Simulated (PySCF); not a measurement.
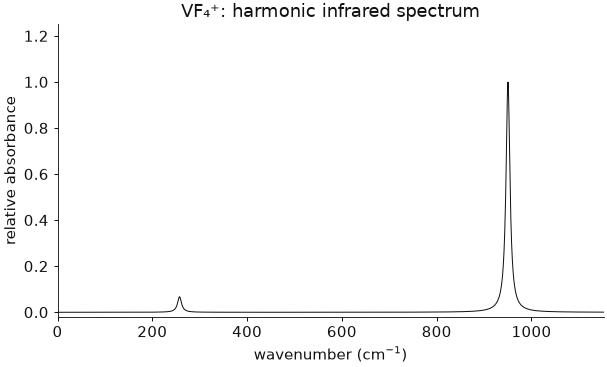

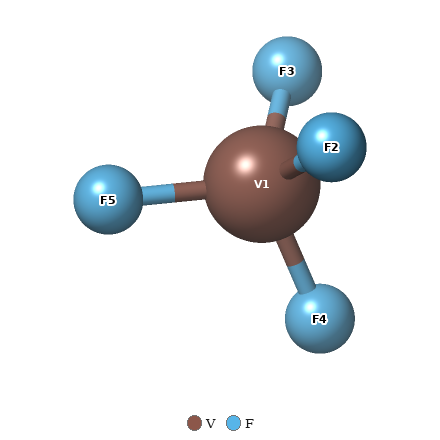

Infrared spectrum of VF₄⁺, singlet (point group Td). Unscaled harmonic wavenumbers and double-harmonic intensities, PBE0/def2-TZVP in PySCF 2.14.0, isolated molecule. The structure is the lowest point that the starts tried gave, with the shape that electron-pair counting expects. Degenerate modes count as one line, with their intensities summed. Lorentzian lines of 10 cm⁻¹ full width. Close modes add up in the curve.

Question: Which modes are missing from the spectrum (below 0.05 km/mol)?

Answer: 234.1 cm⁻¹ (e) and 834.4 cm⁻¹ (a1).

Question: List the modes.

Answer:
| cm⁻¹ | km/mol | symmetry |
| --- | --- | --- |
| 234.1 | 0.0 | e (×2) |
| 257.5 | 40.2 | t2 (×3) |
| 834.4 | 0.0 | a1 |
| 950.4 | 595.4 | t2 (×3) |

Caveats: closed-shell stability not tested.

One of the runs behind this, made with PySCF (5 atoms in its input), needed 46 s of wall time on 4 threads of Arm Neoverse N1. The host was shared, so the time is rough.
